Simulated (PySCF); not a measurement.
# Geometry relaxation, with input and output: C2H5P

- system: C2H5P (1-phosphapropene), SMILES CC=P
- method: PBE0-D3(BJ)/def2-SVP geometry optimisation, gas phase (PySCF 2.14.0)

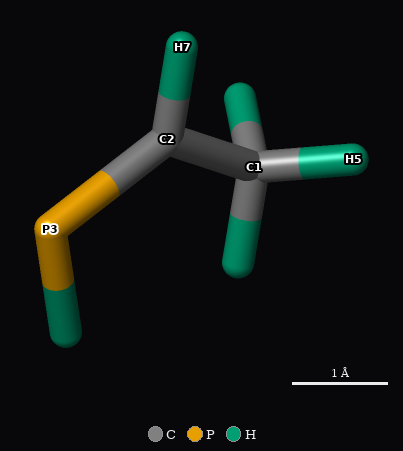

**Figure 1.** The structure as given in the input (stick view, seen at a tilt; atoms are numbered from 1 in the order of the input). Bond lengths as drawn: C–C 1.49 Å, C–H 1.08 to 1.09 Å, C–P 1.67 Å and H–P 1.41 Å.

**Input**
```
{"job": {"xc": "PBE0", "basis": "def2-SVP", "d3": "d3bj", "grid": 1, "kind": "geom"}, "charge": 0, "multiplicity": 1}
C     -0.780917    -0.333100     0.062360
C      0.256398     0.725953    -0.054202
P      1.912418     0.540196    -0.166595
H     -1.311437    -0.235866     1.011209
H     -1.519975    -0.225151    -0.732676
H     -0.345697    -1.328989     0.006385
H     -0.122964     1.741354    -0.062142
H      1.930289    -0.865571    -0.113469
```

The first line tells a small driver script what to run in PySCF; the rest is the geometry in Å.

Launch command:
```bash
OMP_NUM_THREADS=1 python <driver script> task.json out
```

**The program's output**
```
step   0  E = -420.14705402  max force = 0.015650
step   1  E = -420.14810847  max force = 0.002822
step   2  E = -420.14814249  max force = 0.000254
step   3  E = -420.14814442  max force = 0.000084
optimisation converged
```

**Trajectory as extended XYZ (Å, eV, eV/Å), 4 frames, from step=0 to step=3**
```
8
Properties=species:S:1:pos:R:3:forces:R:3 step=0 energy=-11432.78367
C    -0.7809   -0.3331    0.0624    0.2834   0.2849  -0.0492
C     0.2564    0.7259   -0.0542    0.1508  -0.6161   0.0204
P     1.9124    0.5402   -0.1666    0.1976   0.8047  -0.0416
H    -1.3114   -0.2359    1.0112   -0.2785   0.0126   0.3387
H    -1.5200   -0.2251   -0.7327   -0.3509  -0.0010  -0.2710
H    -0.3457   -1.3290    0.0064    0.1034  -0.3644  -0.0048
H    -0.1230    1.7413   -0.0621   -0.1163   0.5439  -0.0066
H     1.9303   -0.8656   -0.1135    0.0105  -0.6648   0.0140
8
Properties=species:S:1:pos:R:3:forces:R:3 step=1 energy=-11432.81236
C    -0.7896   -0.3297    0.0703   -0.0539  -0.0756   0.0177
C     0.2659    0.7106   -0.0476   -0.0351   0.1451  -0.0149
P     1.9260    0.5595   -0.1892    0.0183  -0.1333   0.0089
H    -1.3460   -0.2171    1.0186    0.0143   0.0060  -0.0314
H    -1.5362   -0.2276   -0.7375    0.0251   0.0050   0.0197
H    -0.3716   -1.3463    0.0325   -0.0201   0.0048   0.0052
H    -0.1044    1.7497   -0.0426    0.0441  -0.0845   0.0046
H     1.9752   -0.8850   -0.1545    0.0072   0.1324  -0.0098
8
Properties=species:S:1:pos:R:3:forces:R:3 step=2 energy=-11432.81329
C    -0.7905   -0.3326    0.0731   -0.0035  -0.0039   0.0032
C     0.2654    0.7100   -0.0461   -0.0058   0.0130  -0.0044
P     1.9258    0.5617   -0.1948   -0.0032  -0.0117   0.0033
H    -1.3507   -0.2130    1.0172    0.0016   0.0013  -0.0085
H    -1.5325   -0.2323   -0.7385    0.0066  -0.0004   0.0051
H    -0.3748   -1.3499    0.0420   -0.0035   0.0021   0.0017
H    -0.1032    1.7469   -0.0352    0.0030  -0.0098   0.0029
H     1.9798   -0.8764   -0.1677    0.0047   0.0093  -0.0032
8
Properties=species:S:1:pos:R:3:forces:R:3 step=3 energy=-11432.81334
C    -0.7906   -0.3332    0.0740    0.0023   0.0022   0.0014
C     0.2651    0.7097   -0.0443    0.0013  -0.0043  -0.0018
P     1.9253    0.5629   -0.1971   -0.0022   0.0037   0.0017
H    -1.3546   -0.2107    1.0152   -0.0013   0.0000  -0.0004
H    -1.5292   -0.2351   -0.7405    0.0004  -0.0005  -0.0012
H    -0.3751   -1.3507    0.0473    0.0003   0.0000   0.0003
H    -0.1036    1.7462   -0.0291   -0.0012   0.0020   0.0012
H     1.9819   -0.8746   -0.1753    0.0003  -0.0032  -0.0011
```

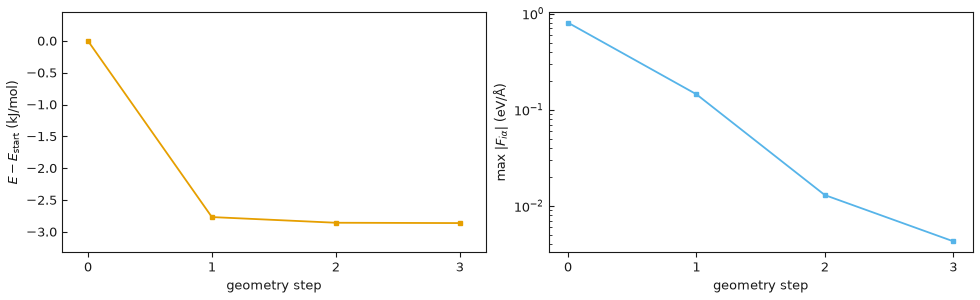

**Figure 2.** Progress of the relaxation, step by step (steps are counted from 0).

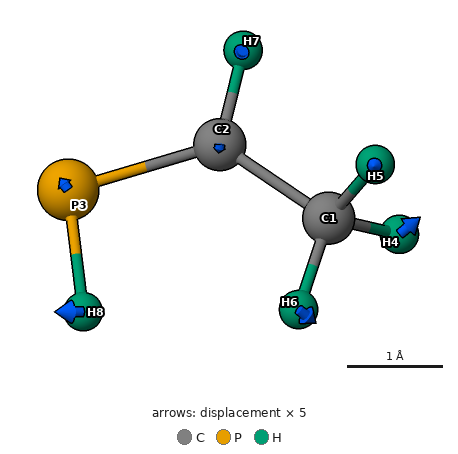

**Figure 3.** The starting structure with the displacements as blue arrows, magnified 5 times (ball-and-stick view, seen at an oblique angle). The two geometries are laid on each other by the best rigid fit. Over 3 geometry steps the energy falls by 2.86 kJ/mol. The largest force component goes from 0.8 to 0.0043 eV/Å. H8 moves most after the best rigid fit: 0.067 Å. Largest moves by element: H 0.067 Å, P 0.033 Å, C 0.020 Å. Among the contacts that change: P3–H8 1.407 → 1.439 Å, C2–H7 1.084 → 1.100 Å, C1–H4 1.091 → 1.104 Å. Among the angles that change: C1–C2–P3 128.2° → 130.5°, P3–C2–H7 116.8° → 114.6°. (Atoms are counted from 1 in the order of the input.)

**Key numbers**

- outcome: converged
- total energy: −420.148144 hartree
- dipole moment: 1.70 D
- point group: Cs
- hardware: 1 CPU thread, shared host
- wall time: 3 s
- peak memory: 0.32 GiB

Hardware: one thread of AMD EPYC 9B45. The machine was shared with other jobs.
